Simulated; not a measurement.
**PdPt3S8: geometry relaxation (part 1 of 2)**

System: PdPt3S8 (P1, 12 atoms in the cell).
Method: DFT PBE, scalar-relativistic, plane waves, PAW, no spin polarisation.

The structure was made by a generator, so it may or may not be a known phase.

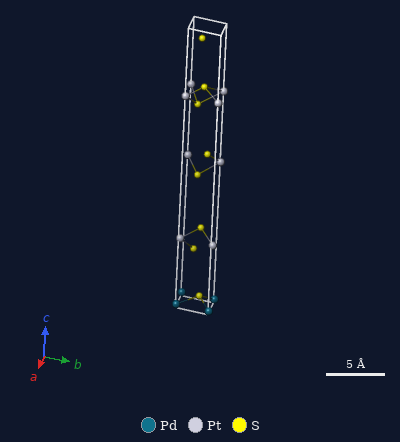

**Figure 1.** The structure as given in the input (ball-and-stick view of the cell of the calculation, set on other vectors, seen at an oblique angle). An atom can appear more than once, as a periodic image.

### The input
```yaml
crystal:
  lattice:
    - [3.5543978101, 0.052799312, -0.0993468972]
    - [-1.7314733596, 3.0437270097, 0.0418084651]
    - [-0.7189350589, -0.0657207545, 25.7413273316]
  atoms:
    - { symbol: Pd, position: [-0.0234806422, -0.0126545755, 0.0123358291] }
    - { symbol: Pt, position: [-0.0370859621, -0.0893953126, 0.2450811155] }
    - { symbol: Pt, position: [-0.0260915248, 0.0721681975, 0.5080329258] }
    - { symbol: Pt, position: [-0.0043912917, -0.0552052728, 0.7553511159] }
    - { symbol: S, position: [0.6307210711, 0.311099027, 0.190975549] }
    - { symbol: S, position: [0.6189843925, 0.3092193316, 0.4555959012] }
    - { symbol: S, position: [0.7007615405, 0.3770392111, 0.7096609895] }
    - { symbol: S, position: [0.6583067131, 0.3713989729, 0.9465105583] }
    - { symbol: S, position: [0.3326773636, 0.6824137321, 0.0454252795] }
    - { symbol: S, position: [0.3781963163, 0.696908938, 0.288896361] }
    - { symbol: S, position: [0.3072320931, 0.5647861758, 0.5480369765] }
    - { symbol: S, position: [0.4641699306, 0.7722215749, 0.7940973989] }
basis:
  ecutwfc: 420
kpoints:
  mp_grid: { grid: [6, 6, 1] }
hamiltonian:
  xc: pbe
scf:
  occupations: { method: gaussian, width: 0.1 }
  lower_state_search: "off"
output:
  forces: true
  stress: true
  eigenvalues: true
relax:
  adjacent_minimum: "off"
  f_tol: 0.025
  max_steps: 60
  cell: { stress_tol: 0.25 }
```

Command:
```bash
dft run input.yaml --threads 4 --pin off --max-ram 8192MiB --backend cpu --events-out ev --progress --plain --runs-dir out
```

### What the program printed
```
Engine: dft, x86_64-unknown-linux-gnu
Pseudopotentials: kind: paw
Pseudopotential: Pd, paw, valence charge 18, recommended cutoff 420 eV (normal), Pd.paw
Pseudopotential: Pt, paw, valence charge 18, recommended cutoff 420 eV (normal), Pt.paw
Pseudopotential: S, paw, valence charge 6, recommended cutoff 420 eV (normal), S.paw
Functional definition: PBE
  parameter kappa = 0.804
  parameter beta = 0.06672455060314922
  exchange = pbe_x(kappa = kappa, mu = beta*pi^2/3)
  correlation = pbe_c(beta = beta)
Crystal: 12 atoms, lattice volume = 280.618 Å³
Basis set: ecut = 420 eV, 5423 PW (Γ), exchange–correlation on 48×48×360 points (8 copies of the dense FFT grid, shifted against one another)
Bands: 72, of which v1, the nominal top of the filled ones, is band 60 counted from 1 (59 counted from 0)
Symmetry: 1 space group operations
Space group: P1 (ITA 1), of the structure as read, at distance tolerance 6.5e-5 Å
k-points: 20 of 36 (time reversal used)
Non-local potential: Pd, projectors of the file, l = 0: 2, l = 1: 2, l = 2: 2, l = 3: 1
Non-local potential: Pt, projectors of the file, l = 0: 3, l = 1: 2, l = 2: 2, l = 3: 1
Non-local potential: S, projectors of the file, l = 0: 2, l = 1: 2, l = 2: 2
PAW form: soft (Blöchl's): semilocal exchange-correlation on the pseudo side does not see the compensation charge
PAW one-centre angular grid: Pd, 590 points (default); XC on 64 Gauss nodes
PAW one-centre angular grid: Pt, 590 points (default); XC on 64 Gauss nodes
PAW one-centre angular grid: S, 110 points (default); XC on 64 Gauss nodes
Initial density: superposition of atomic densities (neutral atoms: chi_scale 0, normalization atom), corrected by the library's trained network
Initial wavefunctions: pseudopotential atomic-orbital guess
Functional: x = pbe(κ = 0.804, μ = 0.2195149727645171), c = pbe(β = 0.06672455060314922)
SCF iter   1: F=—  HF=-51754.114991 eV  |F-HF|=—  |Δ(HF+E_count)|=         —  Δρ=7.13e-3  dr2=2.37e0  ethr=1.77e-3  ⟨swp⟩=7.1  Hψ=5910  notcnv=0
preconditioner: auto → LDOS  [metal: Δε(μ)=0.023 eV  Ē_g=8.538 eV  σ=0.100 eV  W_gap=0.13  n_scr=76 (ndim 8)  ℏωp=20.8 eV  f_vac=0.211  D(μ)=4.21/eV (n_scr^D=12)  β→1.0]
SCF iter   2: F=—  HF=-51754.574357 eV  |F-HF|=—  |Δ(HF+E_count)|=   4.59e-1  Δρ=2.18e-2  dr2=5.09e1  ethr=1.77e-3  ⟨swp⟩=2.2  Hψ=1823  notcnv=0  defer=76  recentre
SCF iter   3: F=—  HF=-51754.085192 eV  |F-HF|=—  |Δ(HF+E_count)|=   4.89e-1  Δρ=5.07e-3  dr2=1.12e0  ethr=1.77e-3  ⟨swp⟩=2.2  Hψ=1783  notcnv=0  defer=1
SCF iter   4: F=—  HF=-51754.053008 eV  |F-HF|=—  |Δ(HF+E_count)|=   3.22e-2  Δρ=3.49e-3  dr2=7.17e-1  ethr=9.37e-4  ⟨swp⟩=1.0  Hψ=1570  notcnv=0  defer=4
SCF iter   5: F=—  HF=-51754.037243 eV  |F-HF|=—  |Δ(HF+E_count)|=   1.58e-2  Δρ=1.72e-3  dr2=6.40e-2  ethr=5.98e-4  ⟨swp⟩=1.0  Hψ=1450  notcnv=0  defer=8
SCF iter   6: F=—  HF=-51754.034929 eV  |F-HF|=—  |Δ(HF+E_count)|=   2.31e-3  Δρ=1.12e-3  dr2=1.08e-2  ethr=5.33e-5  ⟨swp⟩=1.0  Hψ=1360  notcnv=0  defer=8
SCF iter   7: F=—  HF=-51754.034350 eV  |F-HF|=—  |Δ(HF+E_count)|=   5.79e-4  Δρ=4.23e-4  dr2=4.73e-3  ethr=9.02e-6  ⟨swp⟩=2.0  Hψ=2309  notcnv=0  defer=28
SCF iter   8: F=—  HF=-51754.034145 eV  |F-HF|=—  |Δ(HF+E_count)|=   2.05e-4  Δρ=1.86e-4  dr2=1.16e-3  ethr=3.94e-6  ⟨swp⟩=1.2  Hψ=1365  notcnv=0  defer=28
SCF iter   9: F=—  HF=-51754.034119 eV  |F-HF|=—  |Δ(HF+E_count)|=   2.66e-5  Δρ=9.21e-5  dr2=3.64e-4  ethr=9.71e-7  ⟨swp⟩=1.0  Hψ=1360  notcnv=0  defer=28
SCF iter  10: F=—  HF=-51754.034109 eV  |F-HF|=—  |Δ(HF+E_count)|=   9.90e-6  Δρ=4.30e-5  dr2=8.40e-5  ethr=3.03e-7  ⟨swp⟩=1.0  Hψ=1360  notcnv=0  defer=28
SCF iter  11: F=—  HF=-51754.034312 eV  |F-HF|=—  |Δ(HF+E_count)|=   2.03e-4  Δρ=2.13e-5  dr2=1.08e-5  ethr=7.00e-8  ⟨swp⟩=1.0  Hψ=1360  notcnv=0  defer=28
SCF iter  12: F=—  HF=-51754.034311 eV  |F-HF|=—  |Δ(HF+E_count)|=   4.54e-7  Δρ=7.43e-6  dr2=6.39e-7  ethr=9.02e-9  ⟨swp⟩=1.8  Hψ=1491  notcnv=0  defer=28
SCF iter  13: F=—  HF=-51754.034311 eV  |F-HF|=—  |Δ(HF+E_count)|=   3.81e-8  Δρ=3.93e-6  dr2=1.94e-7  ethr=5.32e-10  ⟨swp⟩=2.0  Hψ=1981  notcnv=0  defer=28
SCF iter  14: F=-51754.034311 eV  HF=-51754.034311 eV  |F-HF|=1.03e-8  |Δ(HF+E_count)|=   9.61e-9  Δρ=1.64e-6  dr2=1.36e-8  ethr=8.33e-11  ⟨swp⟩=11.8  Hψ=5685  notcnv=0
SCF 1 converged in 14 iterations: F = -51754.034311 eV  dr2 = 1.36e-8
  greatest PAW one-centre occupation: 1.000 electrons in one spin orbital (limit 2), on the Pt atom at site 2 (counted from 0), in its partial waves of l = 0
relax step   1: F+E_penalty+E_count = -51754.03431119 eV  Δ(F+E_penalty+E_count) = +0.000e0 eV  max|allowed force component| = 1.369e1 eV/Å  Δτ_max = 0.0000 Å  P = +14.854 GPa  Ω = 280.618 Å³  (14 SCF iters, dr2 threshold 1.00e-7 eV, accepted)
Crystal: 12 atoms, lattice volume = 289.371 Å³
Basis set: ecut = 420 eV, 5575 PW (Γ), exchange–correlation on 48×48×360 points (8 copies of the dense FFT grid, shifted against one another)
Initial density: handed on by an earlier stage of this run
Initial wavefunctions: those handed on with the density
iter 1 solved again at ethr=8.39e-4 eV; its pass at ethr=3.10e-3 eV (dr2=1.01e0 eV) is discarded
SCF iter   1: F=—  HF=-51761.338510 eV  |F-HF|=—  |Δ(HF+E_count)|=         —  Δρ=3.09e-2  dr2=1.01e0  ethr=8.39e-4  ⟨swp⟩=1.0  Hψ=7040  notcnv=0
preconditioner: auto → Resta (q_TF=auto, 2.356 Å⁻¹)  ε∞=7.3  [insulator: Δε(μ)=0.625 eV  Ē_g=8.176 eV  σ=0.100 eV  W_gap=1.00  n_scr=78 (ndim 8)  ℏωp=20.5 eV  f_vac=0.210  D(μ)=0.00/eV (n_scr^D=0)  ε∞_Penn≈7.3]
SCF iter   2: F=—  HF=-51761.201960 eV  |F-HF|=—  |Δ(HF+E_count)|=   1.37e-1  Δρ=1.66e-2  dr2=2.38e-1  ethr=8.39e-4  ⟨swp⟩=2.4  Hψ=2350  notcnv=0  defer=8
SCF iter   3: F=—  HF=-51761.185637 eV  |F-HF|=—  |Δ(HF+E_count)|=   1.63e-2  Δρ=4.38e-3  dr2=1.72e-1  ethr=1.99e-4  ⟨swp⟩=2.1  Hψ=2361  notcnv=0  defer=14
SCF iter   4: F=—  HF=-51761.170438 eV  |F-HF|=—  |Δ(HF+E_count)|=   1.52e-2  Δρ=1.16e-3  dr2=1.14e-2  ethr=1.43e-4  ⟨swp⟩=1.4  Hψ=1388  notcnv=0  defer=14
SCF iter   5: F=—  HF=-51761.169440 eV  |F-HF|=—  |Δ(HF+E_count)|=   9.98e-4  Δρ=8.24e-4  dr2=1.29e-2  ethr=9.52e-6  ⟨swp⟩=2.0  Hψ=1989  notcnv=0  defer=26
SCF iter   6: F=—  HF=-51761.168079 eV  |F-HF|=—  |Δ(HF+E_count)|=   1.36e-3  Δρ=4.10e-4  dr2=2.66e-3  ethr=9.52e-6  ⟨swp⟩=1.8  Hψ=1504  notcnv=0  defer=28
SCF iter   7: F=—  HF=-51761.167627 eV  |F-HF|=—  |Δ(HF+E_count)|=   4.52e-4  Δρ=4.04e-4  dr2=1.45e-3  ethr=2.22e-6  ⟨swp⟩=2.0  Hψ=1929  notcnv=0  defer=28
SCF iter   8: F=—  HF=-51761.167271 eV  |F-HF|=—  |Δ(HF+E_count)|=   3.56e-4  Δρ=1.63e-4  dr2=1.51e-4  ethr=1.21e-6  ⟨swp⟩=2.0  Hψ=1902  notcnv=0  defer=28
SCF iter   9: F=—  HF=-51761.167466 eV  |F-HF|=—  |Δ(HF+E_count)|=   1.95e-4  Δρ=1.60e-4  dr2=1.30e-4  ethr=1.26e-7  ⟨swp⟩=2.0  Hψ=2488  notcnv=0  defer=42
SCF iter  10: F=—  HF=-51761.167453 eV  |F-HF|=—  |Δ(HF+E_count)|=   1.32e-5  Δρ=5.60e-5  dr2=1.94e-5  ethr=1.08e-7  ⟨swp⟩=2.0  Hψ=1984  notcnv=0  defer=43
SCF iter  11: F=—  HF=-51761.167457 eV  |F-HF|=—  |Δ(HF+E_count)|=   4.37e-6  Δρ=1.69e-5  dr2=2.77e-6  ethr=1.61e-8  ⟨swp⟩=2.1  Hψ=1897  notcnv=0  defer=44
SCF iter  12: F=—  HF=-51761.167458 eV  |F-HF|=—  |Δ(HF+E_count)|=   1.02e-6  Δρ=1.69e-5  dr2=2.85e-6  ethr=1.00e-9  ⟨swp⟩=12.1  Hψ=5909  notcnv=0
SCF iter  13: F=-51761.167458 eV  HF=-51761.167458 eV  |F-HF|=1.88e-7  |Δ(HF+E_count)|=   2.33e-7  Δρ=4.63e-6  dr2=3.01e-7  ethr=1.00e-9  ⟨swp⟩=3.9  Hψ=5407  notcnv=0
SCF 2 converged in 13 iterations: F = -51761.167458 eV  dr2 = 3.01e-7
  greatest PAW one-centre occupation: 1.000 electrons in one spin orbital (limit 2), on the Pt atom at site 3 (counted from 0), in its partial waves of l = 0
relax step   2: F+E_penalty+E_count = -51761.16745764 eV  Δ(F+E_penalty+E_count) = -7.133e0 eV  max|allowed force component| = 3.162e0 eV/Å  Δτ_max = 0.1974 Å  P = -0.217 GPa  Ω = 289.371 Å³  energy of the carried Pulay correction = -1.500e-3 eV  (13 SCF iters, dr2 threshold 1.20e-6 eV, accepted)
Crystal: 12 atoms, lattice volume = 288.494 Å³
Basis set: ecut = 420 eV, 5557 PW (Γ), exchange–correlation on 48×48×360 points (8 copies of the dense FFT grid, shifted against one another)
iter 1 solved again at ethr=2.99e-4 eV; its pass at ethr=3.10e-3 eV (dr2=3.59e-1 eV) is discarded
SCF iter   1: F=—  HF=-51762.313452 eV  |F-HF|=—  |Δ(HF+E_count)|=         —  Δρ=2.38e-2  dr2=3.58e-1  ethr=2.99e-4  ⟨swp⟩=1.6  Hψ=6670  notcnv=0
preconditioner: auto → Resta (q_TF=auto, 2.357 Å⁻¹)  ε∞=7.1  [insulator: Δε(μ)=1.301 eV  Ē_g=8.329 eV  σ=0.100 eV  W_gap=1.00  n_scr=78 (ndim 8)  ℏωp=20.5 eV  f_vac=0.221  D(μ)=0.00/eV (n_scr^D=0)  ε∞_Penn≈7.1]
SCF iter   2: F=—  HF=-51762.294013 eV  |F-HF|=—  |Δ(HF+E_count)|=   1.94e-2  Δρ=1.23e-2  dr2=1.02e-1  ethr=2.98e-4  ⟨swp⟩=2.0  Hψ=1603  notcnv=0
SCF iter   3: F=—  HF=-51762.303823 eV  |F-HF|=—  |Δ(HF+E_count)|=   9.81e-3  Δρ=4.18e-3  dr2=1.11e-1  ethr=8.50e-5  ⟨swp⟩=2.0  Hψ=2519  notcnv=0
SCF iter   4: F=—  HF=-51762.292596 eV  |F-HF|=—  |Δ(HF+E_count)|=   1.12e-2  Δρ=7.02e-4  dr2=1.56e-3  ethr=8.50e-5  ⟨swp⟩=2.0  Hψ=2166  notcnv=0  defer=6
SCF iter   5: F=—  HF=-51762.292843 eV  |F-HF|=—  |Δ(HF+E_count)|=   2.47e-4  Δρ=3.56e-4  dr2=1.01e-3  ethr=1.30e-6  ⟨swp⟩=2.0  Hψ=2134  notcnv=0  defer=6
SCF iter   6: F=—  HF=-51762.293089 eV  |F-HF|=—  |Δ(HF+E_count)|=   2.46e-4  Δρ=1.43e-4  dr2=1.86e-4  ethr=8.38e-7  ⟨swp⟩=2.0  Hψ=1876  notcnv=0  defer=6
SCF iter   7: F=—  HF=-51762.293113 eV  |F-HF|=—  |Δ(HF+E_count)|=   2.41e-5  Δρ=1.74e-4  dr2=2.50e-4  ethr=1.55e-7  ⟨swp⟩=2.0  Hψ=2293  notcnv=0  defer=6
SCF iter   8: F=—  HF=-51762.293086 eV  |F-HF|=—  |Δ(HF+E_count)|=   2.68e-5  Δρ=4.95e-5  dr2=2.25e-5  ethr=1.55e-7  ⟨swp⟩=2.0  Hψ=1937  notcnv=0  defer=6
SCF iter   9: F=—  HF=-51762.293081 eV  |F-HF|=—  |Δ(HF+E_count)|=   4.46e-6  Δρ=2.34e-5  dr2=7.01e-6  ethr=1.88e-8  ⟨swp⟩=2.0  Hψ=1962  notcnv=0  defer=6
SCF iter  10: F=—  HF=-51762.293081 eV  |F-HF|=—  |Δ(HF+E_count)|=   4.27e-7  Δρ=2.10e-5  dr2=6.38e-6  ethr=5.84e-9  ⟨swp⟩=2.0  Hψ=1902  notcnv=0  defer=6
SCF iter  11: F=-51762.293080 eV  HF=-51762.293080 eV  |F-HF|=7.47e-8  |Δ(HF+E_count)|=   5.58e-7  Δρ=8.82e-6  dr2=5.46e-7  ethr=1.00e-9  ⟨swp⟩=9.7  Hψ=6015  notcnv=0
SCF 3 converged in 11 iterations: F = -51762.293080 eV  dr2 = 5.46e-7
relax step   3: F+E_penalty+E_count = -51762.29308041 eV  Δ(F+E_penalty+E_count) = -1.126e0 eV  max|allowed force component| = 1.121e-1 eV/Å  Δτ_max = 0.1390 Å  P = +0.222 GPa  Ω = 288.494 Å³  energy of the carried Pulay correction = -1.352e-3 eV  (11 SCF iters, dr2 threshold 1.20e-6 eV, accepted)
Crystal: 12 atoms, lattice volume = 290.304 Å³
Basis set: ecut = 420 eV, 5585 PW (Γ), exchange–correlation on 48×48×360 points (8 copies of the dense FFT grid, shifted against one another)
iter 1 solved again at ethr=4.62e-6 eV; its pass at ethr=3.10e-3 eV (dr2=5.54e-3 eV) is discarded
SCF iter   1: F=—  HF=-51762.295662 eV  |F-HF|=—  |Δ(HF+E_count)|=         —  Δρ=2.88e-3  dr2=5.77e-3  ethr=4.62e-6  ⟨swp⟩=2.0  Hψ=6817  notcnv=0
preconditioner: auto → Resta (q_TF=auto, 2.355 Å⁻¹)  ε∞=7.1  [insulator: Δε(μ)=1.383 eV  Ē_g=8.307 eV  σ=0.100 eV  W_gap=1.00  n_scr=78 (ndim 8)  ℏωp=20.4 eV  f_vac=0.225  D(μ)=0.00/eV (n_scr^D=0)  ε∞_Penn≈7.1]
SCF iter   2: F=—  HF=-51762.295421 eV  |F-HF|=—  |Δ(HF+E_count)|=   2.40e-4  Δρ=1.52e-3  dr2=1.44e-3  ethr=4.62e-6  ⟨swp⟩=1.0  Hψ=1440  notcnv=0
SCF iter   3: F=—  HF=-51762.295582 eV  |F-HF|=—  |Δ(HF+E_count)|=   1.61e-4  Δρ=4.38e-4  dr2=6.83e-4  ethr=1.20e-6  ⟨swp⟩=2.0  Hψ=2386  notcnv=0
SCF iter   4: F=—  HF=-51762.295763 eV  |F-HF|=—  |Δ(HF+E_count)|=   1.81e-4  Δρ=1.03e-4  dr2=3.68e-5  ethr=5.69e-7  ⟨swp⟩=2.0  Hψ=1970  notcnv=0
SCF iter   5: F=—  HF=-51762.295761 eV  |F-HF|=—  |Δ(HF+E_count)|=   1.34e-6  Δρ=4.46e-5  dr2=8.08e-6  ethr=3.07e-8  ⟨swp⟩=2.0  Hψ=2136  notcnv=0
SCF iter   6: F=—  HF=-51762.295762 eV  |F-HF|=—  |Δ(HF+E_count)|=   8.57e-7  Δρ=1.50e-5  dr2=2.67e-6  ethr=6.73e-9  ⟨swp⟩=2.0  Hψ=1954  notcnv=0
SCF iter   7: F=—  HF=-51762.295763 eV  |F-HF|=—  |Δ(HF+E_count)|=   3.62e-7  Δρ=9.54e-6  dr2=1.36e-6  ethr=2.22e-9  ⟨swp⟩=2.4  Hψ=1975  notcnv=0
SCF iter   8: F=-51762.295762 eV  HF=-51762.295762 eV  |F-HF|=1.79e-7  |Δ(HF+E_count)|=   7.69e-8  Δρ=5.00e-6  dr2=2.38e-7  ethr=6.55e-10  ⟨swp⟩=6.7  Hψ=5052  notcnv=0
SCF 4 converged in 8 iterations: F = -51762.295762 eV  dr2 = 2.38e-7
relax step   4: F+E_penalty+E_count = -51762.29576226 eV  Δ(F+E_penalty+E_count) = -2.682e-3 eV  max|allowed force component| = 3.392e-3 eV/Å  Δτ_max = 0.0241 Å  P = +0.010 GPa  Ω = 290.304 Å³  energy of the carried Pulay correction = -1.657e-3 eV  (8 SCF iters, dr2 threshold 7.86e-7 eV, accepted)
Initial wavefunctions: pseudopotential atomic-orbital guess (no wavefunctions were taken with the density)
iter 1 solved again at ethr=4.73e-7 eV; its pass at ethr=3.10e-3 eV (dr2=5.68e-4 eV) is discarded
SCF iter   1: F=—  HF=-51762.295880 eV  |F-HF|=—  |Δ(HF+E_count)|=         —  Δρ=9.48e-5  dr2=1.89e-6  ethr=4.73e-7  ⟨swp⟩=3.0  Hψ=9614  notcnv=0
preconditioner: auto → Resta (q_TF=auto, 2.355 Å⁻¹)  ε∞=7.1  [insulator: Δε(μ)=1.378 eV  Ē_g=8.306 eV  σ=0.100 eV  W_gap=1.00  n_scr=78 (ndim 8)  ℏωp=20.4 eV  f_vac=0.225  D(μ)=0.00/eV (n_scr^D=0)  ε∞_Penn≈7.1]
SCF iter   2: F=—  HF=-51762.296851 eV  |F-HF|=—  |Δ(HF+E_count)|=   9.70e-4  Δρ=4.77e-5  dr2=5.32e-7  ethr=1.58e-9  ⟨swp⟩=2.5  Hψ=2642  notcnv=0
SCF iter   3: F=—  HF=-51762.297091 eV  |F-HF|=—  |Δ(HF+E_count)|=   2.41e-4  Δρ=9.54e-6  dr2=3.13e-7  ethr=4.43e-10  ⟨swp⟩=2.0  Hψ=2640  notcnv=0
SCF iter   4: F=—  HF=-51762.297095 eV  |F-HF|=—  |Δ(HF+E_count)|=   4.14e-6  Δρ=2.15e-6  dr2=4.21e-8  ethr=2.61e-10  ⟨swp⟩=2.0  Hψ=1982  notcnv=0
SCF iter   5: F=—  HF=-51762.297095 eV  |F-HF|=—  |Δ(HF+E_count)|=   1.17e-7  Δρ=2.03e-6  dr2=3.43e-8  ethr=3.51e-11  ⟨swp⟩=2.0  Hψ=2056  notcnv=0
SCF iter   6: F=—  HF=-51762.297095 eV  |F-HF|=—  |Δ(HF+E_count)|=   5.35e-8  Δρ=9.26e-7  dr2=4.31e-9  ethr=2.86e-11  ⟨swp⟩=2.0  Hψ=1910  notcnv=0
SCF iter   7: F=-51762.297095 eV  HF=-51762.297095 eV  |F-HF|=2.51e-9  |Δ(HF+E_count)|=   4.69e-8  Δρ=3.30e-7  dr2=8.53e-10  ethr=2.50e-12  ⟨swp⟩=5.8  Hψ=5137  notcnv=0
SCF 5 converged in 7 iterations: F = -51762.297095 eV  dr2 = 8.53e-10
relax step   5: F+E_penalty+E_count = -51762.29709536 eV  Δ(F+E_penalty+E_count) = -1.333e-3 eV  max|allowed force component| = 3.458e-3 eV/Å  Δτ_max = 0.0000 Å  P = +0.005 GPa  Ω = 290.304 Å³  stress off target by 3.01e-2 GPa  SCF on the basis re-selected at this cell (its energy is not comparable with the rows above)  (7 SCF iters)
```

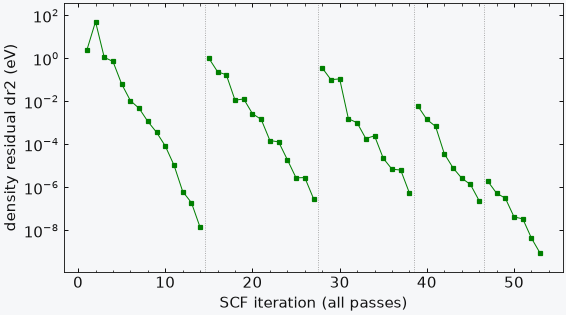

**Figure 2.** Convergence of the self-consistent field: density residual dr2 against the SCF iteration. The dotted lines part the SCF passes of the relaxation: geometry steps, rejected trials and re-solves on a re-selected basis. The 5 passes take 7 to 14 iterations each, 53 in all.

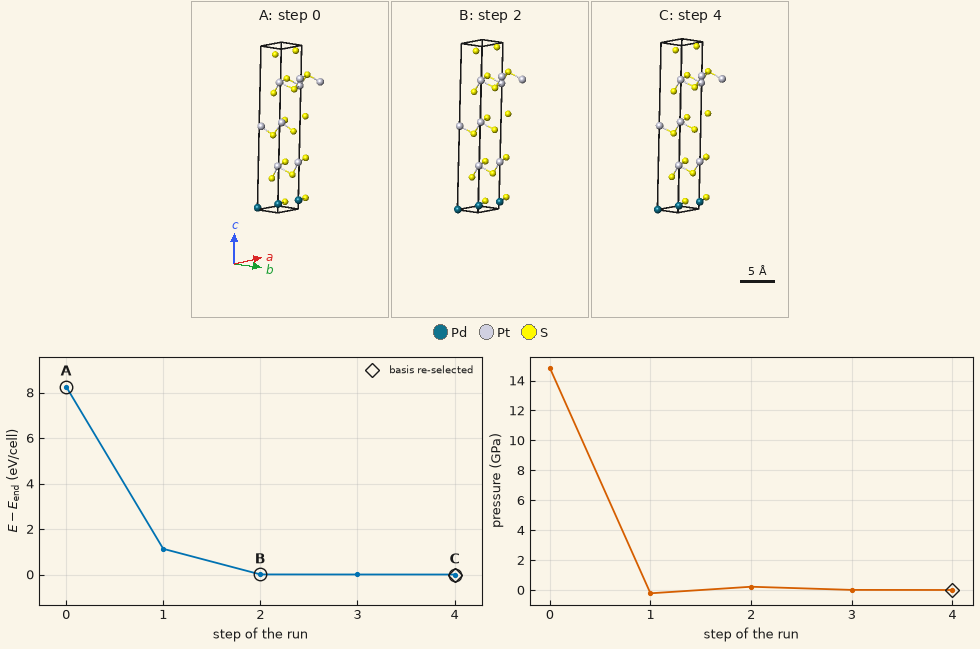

**Figure 3.** Frames of the relaxation (ball-and-stick view of the cell of the calculation, set on other vectors, repeated 2 × 1 × 1, seen at an oblique angle) above the curves, on which the letters mark them (the first geometry is step 0 here and step 1 in the log).

The PBE cell relaxation behind this (12 atoms in its input) took 52 s of wall time on 4 threads of Intel Xeon Platinum 8259CL (Skylake/Cascade Lake), with a peak memory of 1 GiB. The host was shared with other jobs. The program was a development build.
